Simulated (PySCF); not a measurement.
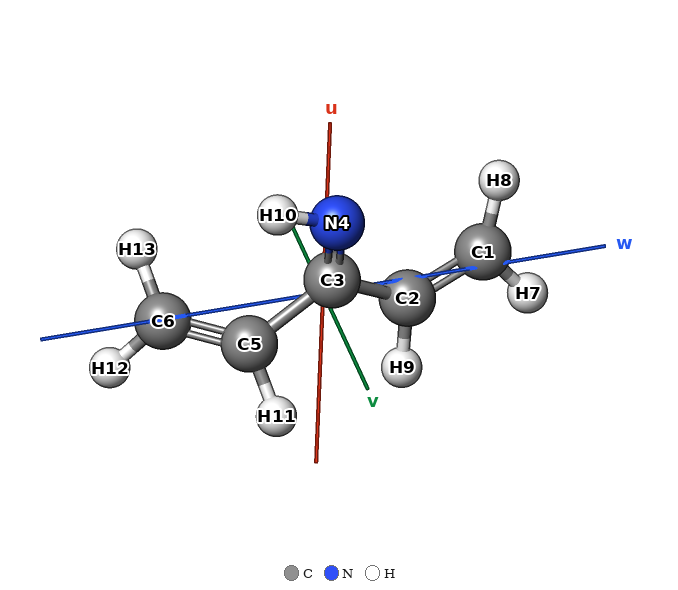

The lines u, v and w are the principal axes of the static dipole polarisability. Geometry: a frame of a GFN2-xTB molecular-dynamics simulation, not a minimum. Method: PBE0/def2-SVPD (PySCF 2.14.0).

**Along which axis is the molecule most polarisable, and along which least?**

Most along w (close to the long direction C1···C6), least along v.

**Give the three principal values.**

u 65.9, v 50.7, w 95.1 bohr³; mean 70.6, anisotropy 39.1 bohr³.

Timing: the TDDFT PBE0/def2-SVPD run behind this (13 atoms in its input) took 37 s of wall time on one thread (processor not recorded).
